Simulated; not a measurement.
# Geometry relaxation, with input and output: RaSe (part 2 of 2)

RaSe (P4/nmm, 4 atoms in the cell); DFT PBE, scalar-relativistic, plane waves, PAW, no spin polarisation; cutoff 600 eV, 4×4×4 k-mesh, Gaussian smearing of 0.05 eV. The structure was built on a prototype by a generator; it need not be a known phase.

Geometry of the input (Å; fractional positions):
```
5.7676  0.0000  0.0000
0.0000  5.7676  0.0000
0.0000  0.0000  7.2676
Ra 0.5000  0.0000  0.2368
Ra 0.0000  0.5000  0.7632
Se 0.0000  0.0000  0.0000
Se 0.5000  0.5000  0.0000
```

## Output, continued
```
SCF iter   1: F=—  HF=-41660.754327 eV  |F-HF|=—  |Δ(HF+E_count)|=         —  Δρ=3.10e-3  dr2=2.89e-2  ethr=4.08e-5  ⟨swp⟩=2.4  Hψ=5376  notcnv=0
preconditioner: auto → Resta (q_TF=auto, 2.230 Å⁻¹)  ε∞=2.4  [insulator: Δε(μ)=1.256 eV  Ē_g=10.499 eV  σ=0.050 eV  W_gap=1.00  n_scr=32 (ndim 8)  ℏωp=12.6 eV  f_vac=0.368  D(μ)=0.00/eV (n_scr^D=0)  ε∞_Penn≈2.4]
SCF iter   2: F=—  HF=-41660.748074 eV  |F-HF|=—  |Δ(HF+E_count)|=   6.25e-3  Δρ=1.24e-3  dr2=3.31e-3  ethr=4.01e-5  ⟨swp⟩=2.9  Hψ=1631  notcnv=0
SCF iter   3: F=—  HF=-41660.748942 eV  |F-HF|=—  |Δ(HF+E_count)|=   8.68e-4  Δρ=3.74e-4  dr2=3.68e-4  ethr=4.60e-6  ⟨swp⟩=2.0  Hψ=1081  notcnv=0
SCF iter   4: F=—  HF=-41660.749486 eV  |F-HF|=—  |Δ(HF+E_count)|=   5.44e-4  Δρ=7.08e-5  dr2=3.19e-5  ethr=5.12e-7  ⟨swp⟩=2.0  Hψ=1081  notcnv=0
SCF iter   5: F=—  HF=-41660.749523 eV  |F-HF|=—  |Δ(HF+E_count)|=   3.65e-5  Δρ=3.87e-5  dr2=7.48e-6  ethr=4.43e-8  ⟨swp⟩=2.0  Hψ=1260  notcnv=0
SCF iter   6: F=—  HF=-41660.749530 eV  |F-HF|=—  |Δ(HF+E_count)|=   7.07e-6  Δρ=1.12e-5  dr2=4.15e-7  ethr=1.04e-8  ⟨swp⟩=2.0  Hψ=1260  notcnv=0
SCF iter   7: F=—  HF=-41660.749612 eV  |F-HF|=—  |Δ(HF+E_count)|=   8.23e-5  Δρ=2.69e-6  dr2=1.68e-8  ethr=5.76e-10  ⟨swp⟩=2.0  Hψ=1064  notcnv=0
SCF iter   8: F=-41660.749612 eV  HF=-41660.749612 eV  |F-HF|=2.28e-9  |Δ(HF+E_count)|=   4.23e-8  Δρ=4.67e-7  dr2=7.65e-10  ethr=3.56e-12  ⟨swp⟩=9.2  Hψ=4471  notcnv=0
SCF 6 converged in 8 iterations: F = -41660.749612 eV  dr2 = 7.65e-10
relax step   6: F+E_penalty+E_count = -41660.74961229 eV  Δ(F+E_penalty+E_count) = -1.264e-2 eV  max|allowed force component| = 3.193e-2 eV/Å  Δτ_max = 0.0406 Å  P = -0.674 GPa  Ω = 241.756 Å³  energy of the carried Pulay correction = -7.670e-19 eV  fix = [volume]  reactions: volume -0.674 GPa  (8 SCF iters, accepted)
Basis set: ecut = 600 eV, 8137 PW (Γ), exchange–correlation on 120×120×120 points (8 copies of the dense FFT grid, shifted against one another)
Initial wavefunctions: pseudopotential atomic-orbital guess (no wavefunctions were taken with the density)
iter 1 solved again at ethr=3.50e-7 eV; its pass at ethr=3.10e-3 eV (dr2=2.52e-4 eV) is discarded
SCF iter   1: F=—  HF=-41660.744117 eV  |F-HF|=—  |Δ(HF+E_count)|=         —  Δρ=1.68e-4  dr2=3.18e-6  ethr=3.50e-7  ⟨swp⟩=3.1  Hψ=5529  notcnv=0
preconditioner: auto → Resta (q_TF=auto, 2.230 Å⁻¹)  ε∞=2.4  [insulator: Δε(μ)=1.264 eV  Ē_g=10.501 eV  σ=0.050 eV  W_gap=1.00  n_scr=32 (ndim 8)  ℏωp=12.6 eV  f_vac=0.366  D(μ)=0.00/eV (n_scr^D=0)  ε∞_Penn≈2.4]
SCF iter   2: F=—  HF=-41660.748296 eV  |F-HF|=—  |Δ(HF+E_count)|=   4.18e-3  Δρ=8.43e-5  dr2=7.53e-7  ethr=4.42e-9  ⟨swp⟩=3.9  Hψ=1746  notcnv=0
SCF iter   3: F=—  HF=-41660.749206 eV  |F-HF|=—  |Δ(HF+E_count)|=   9.11e-4  Δρ=4.99e-5  dr2=2.73e-7  ethr=1.05e-9  ⟨swp⟩=2.0  Hψ=1042  notcnv=0
SCF iter   4: F=—  HF=-41660.749676 eV  |F-HF|=—  |Δ(HF+E_count)|=   4.70e-4  Δρ=6.73e-6  dr2=1.66e-8  ethr=3.79e-10  ⟨swp⟩=2.1  Hψ=1262  notcnv=0
SCF iter   5: F=—  HF=-41660.749684 eV  |F-HF|=—  |Δ(HF+E_count)|=   7.64e-6  Δρ=1.92e-6  dr2=3.09e-9  ethr=2.31e-11  ⟨swp⟩=2.0  Hψ=1260  notcnv=0
SCF iter   6: F=-41660.749684 eV  HF=-41660.749684 eV  |F-HF|=1.54e-9  |Δ(HF+E_count)|=   5.80e-7  Δρ=3.34e-7  dr2=8.74e-10  ethr=3.56e-12  ⟨swp⟩=6.1  Hψ=3205  notcnv=0
SCF 7 converged in 6 iterations: F = -41660.749684 eV  dr2 = 8.74e-10
relax step   7: F+E_penalty+E_count = -41660.74968426 eV  Δ(F+E_penalty+E_count) = -7.197e-5 eV  max|allowed force component| = 3.195e-2 eV/Å  Δτ_max = 0.0000 Å  P = -0.674 GPa  Ω = 241.756 Å³  fix = [volume]  reactions: volume -0.674 GPa  stress off target by 1.29e-1 GPa on what of the cell is left free  SCF on the basis re-selected at this cell (its energy is not comparable with the rows above)  (6 SCF iters)
```

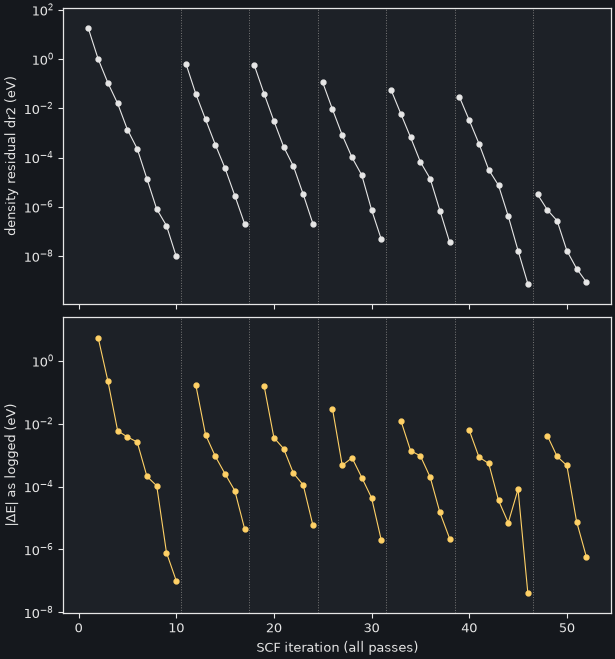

*Convergence of the self-consistent field: density residual dr2 and size of the energy change against the SCF iteration. The dotted lines part the SCF passes of the relaxation: geometry steps, rejected trials and re-solves on a re-selected basis.*

The 7 passes take 6 to 10 iterations each, 52 in all.

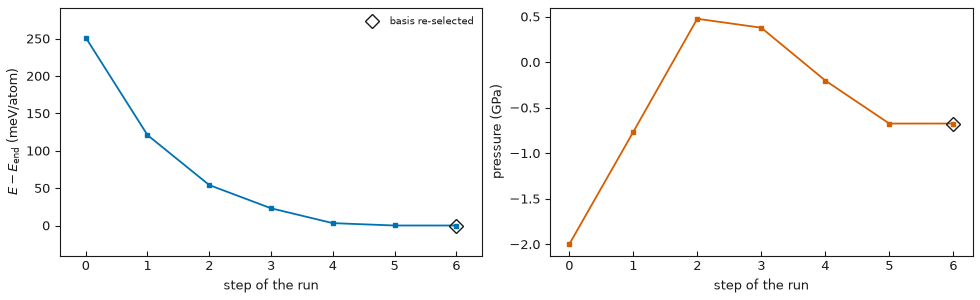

*Progress of the relaxation, step by step (the first geometry is step 0 here and step 1 in the log).*

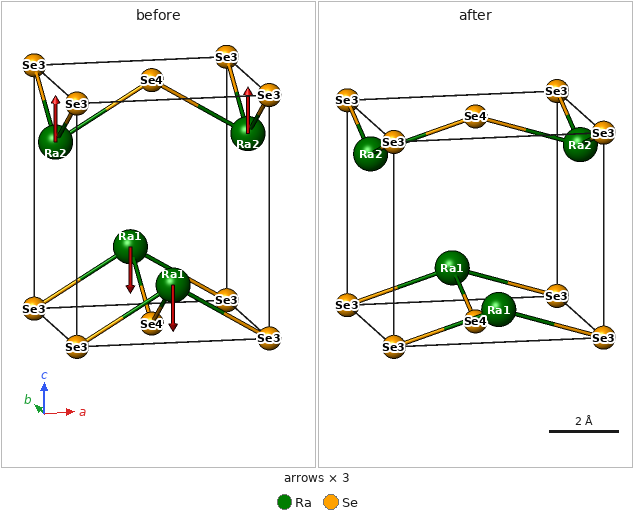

*Before (left) and after (right) the relaxation, at one scale (ball-and-stick view of the cell of the calculation, seen slightly off an axis). The red arrows give the displacements (without the part carried along by the change of the cell), magnified 3 times.*

After 5 geometry steps the energy has fallen by 251 meV per atom. The largest force component goes from 1.5 to 0.032 eV/Å. Pressure: −2.00 GPa at the start and −0.67 GPa at the end. The largest moves relative to the cell, 0.47 Å, are those of Ra1 and Ra2. Se stays in place. The drawn cell changes at constant volume: a = b 5.768 → 6.285 Å (+9.0 %), c 7.268 → 6.120 Å (−15.8 %). Distances before and after: Ra1–Se3 3.358 → 3.291 Å. Among the angles that change: Se3–Ra1–Se3 118.3° → 145.4°, Ra1–Se3–Ra1 118.3° → 145.4°, Se3–Ra1–Se4 74.8° → 84.9°. The space group stays P4/nmm (No. 129). A last SCF at the same geometry on a re-selected plane-wave basis shifts the energy by next to nothing (0.0 meV per atom). (Atoms are counted from 1 in the order of the input.)

```
basis re-selected at this cell: Δ(F+E_penalty+E_count) = -7.197e-5 eV, ΔP = +0.000 GPa vs the last step (what re-selecting the basis moved, of the pressure what is left beyond the Pulay correction that the steps carried, after the strain that the cell walked since its last selection, with what the two solves' SCF thresholds leave and, on support functions, any second-order correction that the steps lacked; it is no measure of the basis error at this ecutwfc). The dense FFT grid was sized anew with the basis: this SCF ran on 60×60×60 points, the steps before it on 54×54×72, so part of this shift can come from that change (see relax.cell in the input reference). This SCF's stress stands 1.29e-1 GPa from its target on what of the cell is left free (relax.cell.stress_tol is 4.00e-1 GPa) and its largest allowed force component is 3.20e-2 eV/Å (relax.f_tol is 4.00e-2 eV/Å): within both
SCF converged after 6 iterations
Free energy (F): -41660.749684 eV
Harris-Foulkes:  -41660.749684 eV  (|F-HF|=1.54e-9)
Internal energy: -41660.749684 eV  (E = F + TS)
E sigma→0 (E₀):  -41660.749684 eV
Fermi energy:    4.426320 eV
--- Per-component energies (eV) ---
  E_band       = -2191.064473
  E_kinetic    = 886.575261
  E_local      = -14519.948335  (includes V_loc(G=0)·N_el)
  E_nonlocal   = -222.093926
  E_hartree    = 6328.147167
  E_xc         = -1405.774269
  E_vxc        = -586.534277  (∫ρ·V_xc dr)
  E_paw        = -26678.994853  (= ΣΔE_a)
  E_vpaw       = -405.360396  (= ΣTr[D̂ρ^β])
  E_aug_tail   = 0.000421  (compensation charges beyond the density's cutoff)
  E_ewald      = -6048.661150
  E_smearing   = -0.000000  (= −TS)
  E_closure    = 0.000000  (closes the sum)
  Σ components = -41660.749684   (vs F -41660.749684, Δ=0.00e0)
--- Forces (eV/Å), atoms counted from 1 ---
  atom   1  Ra     0.00000000     0.00000000    -0.03195430
  atom   2  Ra     0.00000000     0.00000000     0.03195430
  atom   3  Se     0.00000000     0.00000000    -0.00000000
  atom   4  Se     0.00000000     0.00000000     0.00000000
  max |Σ_I F_I| component: 2.08e-17 eV/Å
--- Stress (GPa, compression-positive) ---
       -0.738368       0.000000       0.000000
        0.000000      -0.738368       0.000000
        0.000000       0.000000      -0.544888
  P = ⅓ Tr σ = -0.6739 GPa (-6.739 kbar)
--- Band table (eV; the first three rows and the last of 18) ---
  k-point 0: bands = ["-59.2976", "-59.2976", "-59.2779", "-59.2779", "-59.2779", "-59.2779", "-59.2292", "-59.2292", "-59.2207", "-59.2207", "-41.5569", "-41.5568", "-41.5552", "-41.5552", "-41.5552", "-41.5552", "-41.5530", "-41.5530", "-41.5495", "-41.5494", "-25.2313", "-25.2208", "-7.5191", "-7.1169", "-7.0749", "-7.0749", "-6.8894", "-6.8894", "-6.7217", "-6.4426", "2.9202", "3.1841", "3.1841", "3.3452", "3.7537", "3.7537", "5.0546", "6.8072", "7.1384", "8.2369", "8.2369", "8.5597", "8.9591", "8.9591"]
  k-point 1: bands = ["-59.2976", "-59.2976", "-59.2779", "-59.2779", "-59.2779", "-59.2779", "-59.2292", "-59.2292", "-59.2207", "-59.2207", "-41.5569", "-41.5568", "-41.5552", "-41.5552", "-41.5552", "-41.5552", "-41.5530", "-41.5530", "-41.5495", "-41.5494", "-25.2311", "-25.2209", "-7.5248", "-7.1307", "-7.0711", "-7.0711", "-6.8919", "-6.8919", "-6.7200", "-6.4323", "2.7794", "3.1718", "3.1718", "3.2549", "3.7358", "3.7358", "5.6501", "6.8750", "7.5798", "7.8501", "7.8501", "8.9389", "9.0883", "9.3959"]
  k-point 2: bands = ["-59.2976", "-59.2976", "-59.2779", "-59.2779", "-59.2779", "-59.2779", "-59.2292", "-59.2292", "-59.2207", "-59.2207", "-41.5569", "-41.5568", "-41.5552", "-41.5552", "-41.5552", "-41.5552", "-41.5530", "-41.5530", "-41.5495", "-41.5494", "-25.2310", "-25.2209", "-7.5304", "-7.1440", "-7.0673", "-7.0673", "-6.8944", "-6.8944", "-6.7183", "-6.4224", "2.6646", "3.1596", "3.1596", "3.1709", "3.7179", "3.7179", "6.8863", "6.9515", "7.3748", "7.6424", "7.6424", "8.8455", "8.9743", "9.2358"]
  k-point 17: bands = ["-59.2976", "-59.2976", "-59.2779", "-59.2779", "-59.2779", "-59.2779", "-59.2292", "-59.2292", "-59.2207", "-59.2207", "-41.5569", "-41.5569", "-41.5552", "-41.5552", "-41.5552", "-41.5552", "-41.5530", "-41.5530", "-41.5494", "-41.5494", "-25.2255", "-25.2255", "-7.9524", "-7.9524", "-7.1652", "-7.1652", "-6.8635", "-6.8635", "-5.5216", "-5.5216", "2.1939", "2.1939", "3.1243", "3.1243", "3.2617", "3.2617", "7.0235", "7.0235", "7.6054", "7.6054", "8.3547", "8.3547", "8.4020", "8.4020"]
--- Relaxed structure (6 steps of the walk, 6 accepted, 1 SCFs on fresh bases) ---
  F+E_penalty+E_count = -41660.74968426 eV   max|allowed force component| = 3.195e-2 eV/Å   (the final SCF, on the basis selected at the relaxed cell)
  cell:  # Å, volume = 241.7556 Å³
    - [6.285171287236234, -4.279423978249168e-33, 0.0]
    - [-4.279423978249168e-33, 6.285171287236234, 0.0]
    - [0.0, 0.0, 6.119872693596277]
  atoms:
    - { symbol: Ra, position: [0.5, 3.2609794803297284e-37, 0.1598698331492001] }
    - { symbol: Ra, position: [-5.576274911363934e-36, 0.5, 0.8401301668507998] }
    - { symbol: Se, position: [1.4022211765417987e-35, 3.0979305063132764e-37, 0.0] }
    - { symbol: Se, position: [0.5, 0.5, -6.625044451859825e-36] }
```

## Results in brief

| quantity | value |
| --- | --- |
| outcome | converged |
| space group (tolerance 0.01 Å) | P4/nmm (129) |
| electrons treated | 72 |
| free energy | −41660.7497 eV |
| Fermi energy | 4.426 eV |
| gap on the k-point mesh | 1.26 eV |
| pressure | −0.67 GPa |
| final volume | 241.76 Å³ |
| largest force (length of the vector) at the end | 0.032 eV/Å |
| final cell | a = 6.285 Å, b = 6.285 Å, c = 6.120 Å, α = 90.00°, β = 90.00°, γ = 90.00° |
| hardware | 2 threads of an x86-64 CPU, shared host |
| wall time | 2.8 min (CPU time 5.3 min) |
| peak memory | 1.2 GiB |

Spin–orbit coupling is left out, which matters for Ra.
